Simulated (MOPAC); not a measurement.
# Geometry relaxation, with input and output: C3H3AlN2O2 (part 1 of 3)

System: C3H3AlN2O2, SMILES [CH3][Al]([N]=C=O)[N]=C=O.
Method: PM3, closed shell, COSMO solvent methanol (MOPAC 23.2.5).

The atoms were displaced at random from an optimised geometry.

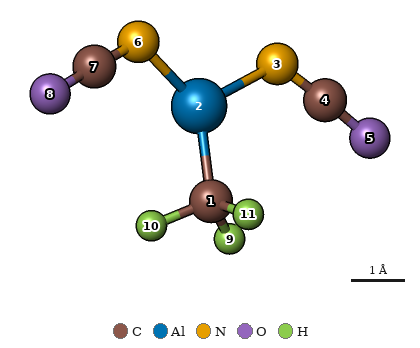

The input geometry (ball-and-stick view, seen at a tilt; atoms are numbered from 1 in the order of the input). Sticks mark near contacts. Bond lengths as drawn: Al–C 1.86 Å, Al–N 1.91 to 2.08 Å, C–H 1.15 to 1.26 Å, C–N 1.21 to 1.27 Å and C–O 1.20 to 1.25 Å.

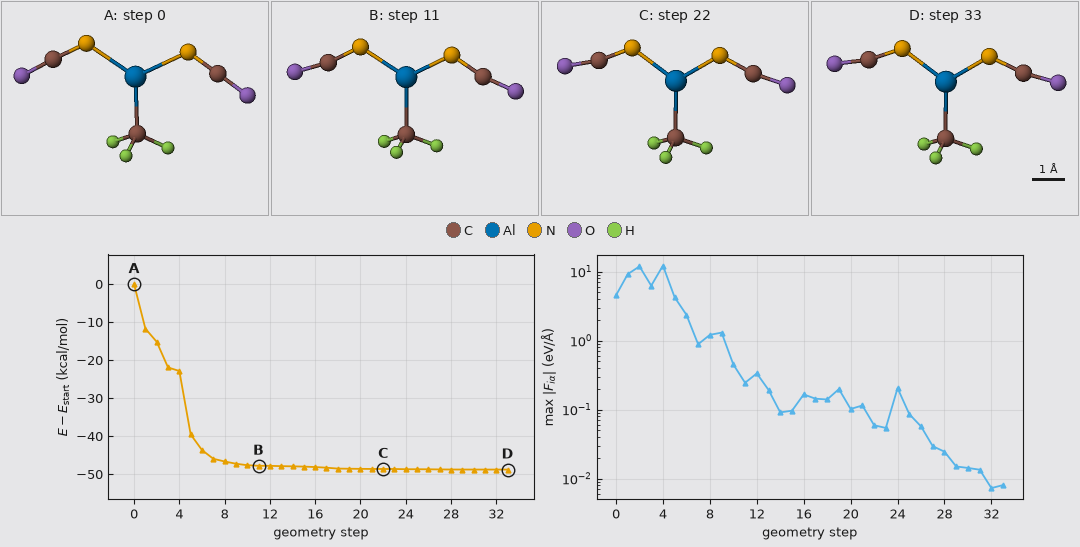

Frames of the relaxation (ball-and-stick view, seen at a tilt) above the curves, on which the letters mark them (steps are counted from 0).

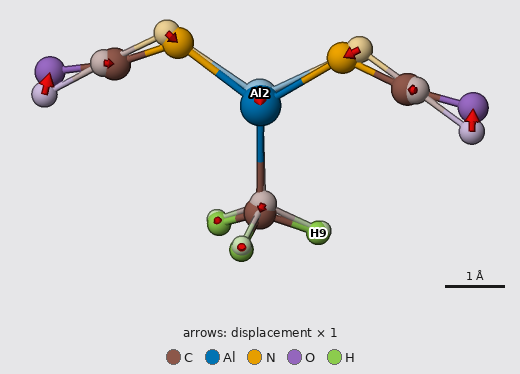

Start (faint) and end (solid) with the displacements as red arrows, at true length (ball-and-stick view, seen at a tilt). The two geometries are laid on each other by the best rigid fit. The energy falls by 48.8 kcal/mol in 33 geometry steps. The largest force component goes from 4.5 to 0.0081 eV/Å. The atom that moves furthest after the best rigid fit is O5 (0.41 Å). Largest moves by element: O 0.41 Å, N 0.32 Å, Al 0.23 Å, C 0.18 Å, H 0.13 Å. Among the contacts that change: Al2–N3 2.085 → 1.772 Å, C1–H10 1.255 → 1.092 Å, Al2–N6 1.908 → 1.773 Å, C1–H11 1.213 → 1.095 Å. Among the angles that change: C1–Al2–N3 114.8° → 123.8°, N3–C4–O5 176.7° → 169.0°, N6–C7–O8 176.2° → 169.1°. (Atoms are counted from 1 in the order of the input.)

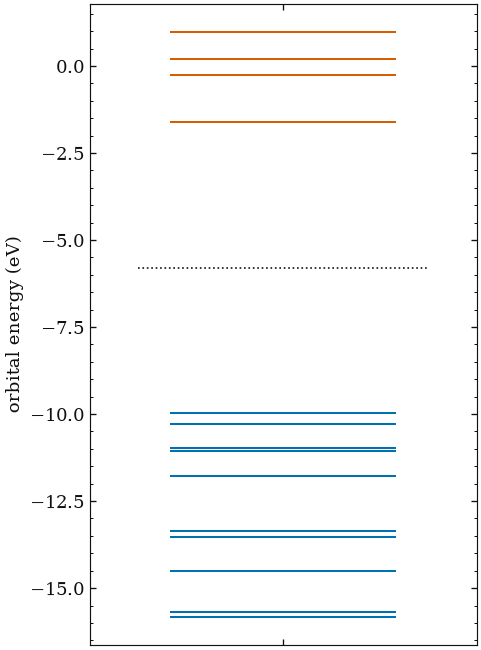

Orbital energies near the frontier; the dotted line parts filled from empty levels, and levels within 0.02 eV of each other stand side by side. Highest filled −9.97 eV, lowest empty −1.61 eV, 8.36 eV apart.

The input that produced these results follows, with the program's output.

### Input file (run.mop)
```
PM3 EPS=32.6 GNORM=0.01 PRECISE CYCLES=300 AUX(PRECISION=6) T=10M THREADS=1
C3H3AlN2O2 charge 0
[CH3][Al]([N]=C=O)[N]=C=O
C     -0.644575 +1    -0.937204 +1     0.529610 +1
Al     0.149101 +1     0.523643 +1    -0.306595 +1
N      1.112431 +1     0.085989 +1    -2.102882 +1
C      1.103683 +1    -1.033557 +1    -2.570017 +1
O      1.025798 +1    -2.136326 +1    -3.036671 +1
N      0.529691 +1     2.196682 +1     0.528385 +1
C      0.038342 +1     2.428702 +1     1.679954 +1
O     -0.516769 +1     2.628787 +1     2.782610 +1
H     -1.202922 +1    -1.696214 +1    -0.126993 +1
H     -1.558635 +1    -0.500218 +1     1.270629 +1
H      0.063000 +1    -1.600906 +1     1.257820 +1
```

Command:
```bash
mopac run.mop
```

### Log
```
MOPAC v23.2.5
PM3 CALCULATION RESULTS

 *  PM3        - The PM3 Hamiltonian to be used
 *  EPS=32.6   - USE COSMO IMPLICIT SOLVATION MODEL
 *  PRECISE    - TIGHTER CRITERIA TO BE USED
 *  THREADS=1  - MULTI-THREADING NOT USED
 *  CYCLES=    - DO A MAXIMUM OF 300 STEPS
 *  GNORM      - EXIT WHEN GRADIENT NORM DROPS BELOW 0.010
 *  AUX        - OUTPUT AUXILIARY INFORMATION
PM3 EPS=32.6 GNORM=0.01 PRECISE CYCLES=300 AUX(PRECISION=6) T=10M THREADS=1
 C3H3AlN2O2 charge 0
 [CH3][Al]([N]=C=O)[N]=C=O
   ATOM   CHEMICAL          X               Y               Z
  NUMBER   SYMBOL      (ANGSTROMS)     (ANGSTROMS)     (ANGSTROMS)

     1       C         -0.64457500  *  -0.93720400  *   0.52961000  *
     2      Al          0.14910100  *   0.52364300  *  -0.30659500  *
     3       N          1.11243100  *   0.08598900  *  -2.10288200  *
     4       C          1.10368300  *  -1.03355700  *  -2.57001700  *
     5       O          1.02579800  *  -2.13632600  *  -3.03667100  *
     6       N          0.52969100  *   2.19668200  *   0.52838500  *
     7       C          0.03834200  *   2.42870200  *   1.67995400  *
     8       O         -0.51676900  *   2.62878700  *   2.78261000  *
     9       H         -1.20292200  *  -1.69621400  *  -0.12699300  *
    10       H         -1.55863500  *  -0.50021800  *   1.27062900  *
    11       H          0.06300000  *  -1.60090600  *   1.25782000  *

          CARTESIAN COORDINATES

    NO.       ATOM           X           Y           Z

     1         C         -0.6446     -0.9372      0.5296
     2        Al          0.1491      0.5236     -0.3066
     3         N          1.1124      0.0860     -2.1029
     4         C          1.1037     -1.0336     -2.5700
     5         O          1.0258     -2.1363     -3.0367
     6         N          0.5297      2.1967      0.5284
     7         C          0.0383      2.4287      1.6800
     8         O         -0.5168      2.6288      2.7826
     9         H         -1.2029     -1.6962     -0.1270
    10         H         -1.5586     -0.5002      1.2706
    11         H          0.0630     -1.6009      1.2578

           Empirical Formula: C3 H3 N2 O2 Al  =    11 atoms

      MOLECULAR POINT GROUP   :   Cs

      RHF CALCULATION, NO. OF DOUBLY OCCUPIED LEVELS = 20

          Geometry optimization using EF

          DIAGONAL MATRIX USED AS START HESSIAN

 CYCLE:     1 TIME:   0.016 TIME LEFT: 10.00M  GRAD.:   229.023 HEAT: -39.27403
 CYCLE:     2 TIME:   0.008 TIME LEFT: 10.00M  GRAD.:   364.733 HEAT: -50.97472
 CYCLE:     3 TIME:   0.016 TIME LEFT: 10.00M  GRAD.:   426.866 HEAT: -54.43223
 CYCLE:     4 TIME:   0.008 TIME LEFT: 10.00M  GRAD.:   285.848 HEAT: -61.17332
 CYCLE:     5 TIME:   0.008 TIME LEFT: 10.00M  GRAD.:   470.465 HEAT: -62.11321
 CYCLE:     6 TIME:   0.023 TIME LEFT: 10.00M  GRAD.:   171.389 HEAT: -78.78429
 CYCLE:     7 TIME:   0.016 TIME LEFT: 10.00M  GRAD.:    94.271 HEAT: -82.90263
 CYCLE:     8 TIME:   0.016 TIME LEFT: 10.00M  GRAD.:    41.434 HEAT: -85.19505
 CYCLE:     9 TIME:   0.008 TIME LEFT: 10.00M  GRAD.:    64.916 HEAT: -85.90655
 CYCLE:    10 TIME:   0.016 TIME LEFT: 10.00M  GRAD.:    46.814 HEAT: -86.49486
 CYCLE:    11 TIME:   0.023 TIME LEFT: 10.00M  GRAD.:    20.205 HEAT: -86.88533
 CYCLE:    12 TIME:   0.016 TIME LEFT: 10.00M  GRAD.:    10.389 HEAT: -87.04016
 CYCLE:    13 TIME:   0.008 TIME LEFT: 10.00M  GRAD.:    14.298 HEAT: -87.05004
 CYCLE:    14 TIME:   0.008 TIME LEFT: 10.00M  GRAD.:    10.073 HEAT: -87.13139
 CYCLE:    15 TIME:   0.008 TIME LEFT: 10.00M  GRAD.:     6.186 HEAT: -87.18194
 CYCLE:    16 TIME:   0.008 TIME LEFT: 10.00M  GRAD.:     5.285 HEAT: -87.25247
 CYCLE:    17 TIME:   0.016 TIME LEFT: 10.00M  GRAD.:     7.823 HEAT: -87.37094
 CYCLE:    18 TIME:   0.008 TIME LEFT: 10.00M  GRAD.:     9.243 HEAT: -87.54135
 CYCLE:    19 TIME:   0.008 TIME LEFT: 10.00M  GRAD.:     8.143 HEAT: -87.77568
 CYCLE:    20 TIME:   0.008 TIME LEFT: 10.00M  GRAD.:     9.061 HEAT: -87.81418
 CYCLE:    21 TIME:   0.008 TIME LEFT: 10.00M  GRAD.:     5.375 HEAT: -87.84539
 CYCLE:    22 TIME:   0.016 TIME LEFT: 10.00M  GRAD.:     5.710 HEAT: -87.86915
 CYCLE:    23 TIME:   0.031 TIME LEFT: 10.00M  GRAD.:     2.696 HEAT: -87.87891
 CYCLE:    24 TIME:   0.023 TIME LEFT:  9.99M  GRAD.:     2.358 HEAT: -87.88134
 CYCLE:    25 TIME:   0.016 TIME LEFT:  9.99M  GRAD.:     9.948 HEAT: -87.94011
 CYCLE:    26 TIME:   0.008 TIME LEFT:  9.99M  GRAD.:     4.112 HEAT: -87.94462
 CYCLE:    27 TIME:   0.008 TIME LEFT:  9.99M  GRAD.:     2.475 HEAT: -87.95849
 CYCLE:    28 TIME:   0.008 TIME LEFT:  9.99M  GRAD.:     1.416 HEAT: -87.99734
 CYCLE:    29 TIME:   0.008 TIME LEFT:  9.99M  GRAD.:     1.284 HEAT: -88.01574
 CYCLE:    30 TIME:   0.016 TIME LEFT:  9.99M  GRAD.:     0.968 HEAT: -88.02226
 CYCLE:    31 TIME:   0.023 TIME LEFT:  9.99M  GRAD.:     0.829 HEAT: -88.02544
 CYCLE:    32 TIME:   0.023 TIME LEFT:  9.99M  GRAD.:     0.692 HEAT: -88.02987
 CYCLE:    33 TIME:   0.047 TIME LEFT:  9.99M  GRAD.:     0.489 HEAT: -88.03001
 CYCLE:    34 TIME:   0.055 TIME LEFT:  9.99M  GRAD.:     0.461 HEAT: -88.03004

     TRUST RADIUS NOW LESS THAN  0.00010 OPTIMIZATION TERMINATING
      THE GEOMETRY MAY NOT BE COMPLETELY OPTIMIZED
      (TO CONTINUE, ADD 'LET DDMIN=0.0' TO THE KEYWORD LINE)

 -------------------------------------------------------------------------------
 PM3 EPS=32.6 GNORM=0.01 PRECISE CYCLES=300 AUX(PRECISION=6) T=10M THREADS=1
 C3H3AlN2O2 charge 0
 [CH3][Al]([N]=C=O)[N]=C=O

     GEOMETRY OPTIMISED USING EIGENVECTOR FOLLOWING (EF).
     SCF FIELD WAS ACHIEVED

                              PM3 CALCULATION

          FINAL HEAT OF FORMATION =        -88.03004 KCAL/MOL =    -368.31771 KJ/MOL
          VAN DER WAALS AREA      =        158.98 SQUARE ANGSTROMS

          DIELECTRIC ENERGY       =         -0.50366 EV
          COSMO AREA              =        158.98 SQUARE ANGSTROMS
          COSMO VOLUME            =        149.52 CUBIC ANGSTROMS

          GRADIENT NORM           =          0.46137          =       0.13911 PER ATOM
          IONIZATION POTENTIAL    =          9.971543 EV
          HOMO LUMO ENERGIES (EV) =         -9.972 -1.611
          NO. OF FILLED LEVELS    =         20
          MOLECULAR WEIGHT        =        126.0504         POINT GROUP:  Cs

          MOLECULAR DIMENSIONS (Angstroms)

            Atom       Atom       Distance
            O     8    O     5     7.58430
            N     6    H    11     3.41251
            N     3    H     9     1.49496

          SCF CALCULATIONS        =         66

          WALL-CLOCK TIME         =      0.609 SECONDS
          COMPUTATION TIME        =      0.610 SECONDS

   ATOM   CHEMICAL          X               Y               Z
  NUMBER   SYMBOL      (ANGSTROMS)     (ANGSTROMS)     (ANGSTROMS)

     1       C         -0.73579872  *  -1.03140834  *   0.66041477  *
     2      Al          0.25040204  *   0.32899110  *  -0.21802478  *
     3       N          1.05911852  *   0.10899907  *  -1.77964949  *
     4       C          1.01107091  *  -0.92899587  *  -2.45433395  *
     5       O          1.09369726  *  -1.81145548  *  -3.25054153  *
     6       N          0.47511394  *   1.95254736  *   0.45885476  *
     7       C         -0.01501350  *   2.32599314  *   1.53447435  *
     8       O         -0.38470665  *   2.88086195  *   2.52163982  *
     9       H         -1.20775921  *  -1.71033330  *  -0.05315930  *
    10       H         -1.51899412  *  -0.61091688  *   1.29541881  *
    11       H         -0.07162370  *  -1.62451224  *   1.29835119  *

                             CARTESIAN COORDINATES

   1    C       -0.735798718    -1.031408340     0.660414770
   2   Al        0.250402038     0.328991096    -0.218024784
   3    N        1.059118523     0.108999073    -1.779649494
   4    C        1.011070912    -0.928995871    -2.454333950
   5    O        1.093697257    -1.811455484    -3.250541533
   6    N        0.475113941     1.952547357     0.458854760
   7    C       -0.015013498     2.325993136     1.534474348
   8    O       -0.384706648     2.880861952     2.521639819
   9    H       -1.207759212    -1.710333302    -0.053159299
  10    H       -1.518994122    -0.610916885     1.295418815
  11    H       -0.071623700    -1.624512243     1.298351190

           Empirical Formula: C3 H3 N2 O2 Al  =    11 atoms

      MOLECULAR POINT GROUP   :   Cs

                  EIGENVALUES
 -38.08531 -37.94708 -30.49910 -29.91743 -28.38164 -19.03456 -18.83879 -16.71120
 -16.31840 -16.02514 -15.83430 -15.69599 -14.51487 -13.53031 -13.36077 -11.77923
 -11.06576 -10.96931 -10.28928  -9.97154  -1.61062  -0.26093   0.19211   0.96678
   1.30773   1.60362   1.81316   2.21818   3.18828   3.81363   4.59186   4.68315
   4.70705   7.74238   7.80455

              NET ATOMIC CHARGES AND DIPOLE CONTRIBUTIONS

  ATOM NO.   TYPE          CHARGE      No. of ELECS.   s-Pop       p-Pop
    1          C          -0.311176        4.3112     1.18650     3.12468
    2         Al           0.774916        2.2251     0.61840     1.60669
    3          N          -0.374577        5.3746     1.60346     3.77111
    4          C           0.384833        3.6152     1.23265     2.38252
    5          O          -0.317357        6.3174     1.85455     4.46281
    6          N          -0.376909        5.3769     1.60546     3.77145
    7          C           0.386704        3.6133     1.23275     2.38054
    8          O          -0.316658        6.3167     1.85443     4.46223
    9          H           0.047473        0.9525     0.95253
   10          H           0.047294        0.9527     0.95271
   11          H           0.055456        0.9445     0.94454
 DIPOLE           X         Y         Z       TOTAL
 POINT-CHG.    -0.614    -0.944     0.634     1.292
 HYBRID        -0.605    -0.818     0.511     1.138
 SUM           -1.219    -1.762     1.145     2.429

          ATOMIC ORBITAL ELECTRON POPULATIONS

     Atom    s        px        py        pz
    1  C   1.18650   1.02976   1.06180   1.03311
    2 Al   0.61840   0.45482   0.61716   0.53471
    3  N   1.60346   1.40556   1.09629   1.26926
    4  C   1.23265   0.74909   0.81345   0.81998
    5  O   1.85455   1.65483   1.39455   1.41343
    6  N   1.60546   1.34694   1.33418   1.09033
    7  C   1.23275   0.75838   0.78111   0.84106
    8  O   1.85443   1.61747   1.52458   1.32019
    9  H   0.95253
   10  H   0.95271
   11  H   0.94454

 *                    *
 * JOB ENDED NORMALLY *
 *                    *

 TOTAL JOB TIME:             0.61 SECONDS

 == MOPAC DONE ==
```

### Trajectory as extended XYZ (Å, eV, eV/Å), 34 frames, from step=0 to step=33
```
11
Properties=species:S:1:pos:R:3:forces:R:3 step=0 energy=-1.70308
C    -0.6446   -0.9372    0.5296   -2.0790  -1.2928   2.7313
Al    0.1491    0.5236   -0.3066    1.9186   0.8434  -0.6040
N     1.1124    0.0860   -2.1029   -0.8972   2.2211   2.5588
C     1.1037   -1.0336   -2.5700   -0.9448  -1.2148   0.5145
O     1.0258   -2.1363   -3.0367    0.4304  -0.0346  -0.4726
N     0.5297    2.1967    0.5284   -1.5269  -1.2076   1.7444
C     0.0383    2.4287    1.6800   -1.7082  -1.1241   1.1014
O    -0.5168    2.6288    2.7826    2.6864  -0.2849  -4.5367
H    -1.2029   -1.6962   -0.1270    1.1003   1.3409   0.8282
H    -1.5586   -0.5002    1.2706    2.5544  -1.1497  -1.9431
H     0.0630   -1.6009    1.2578   -1.5339   1.9031  -1.9221
```
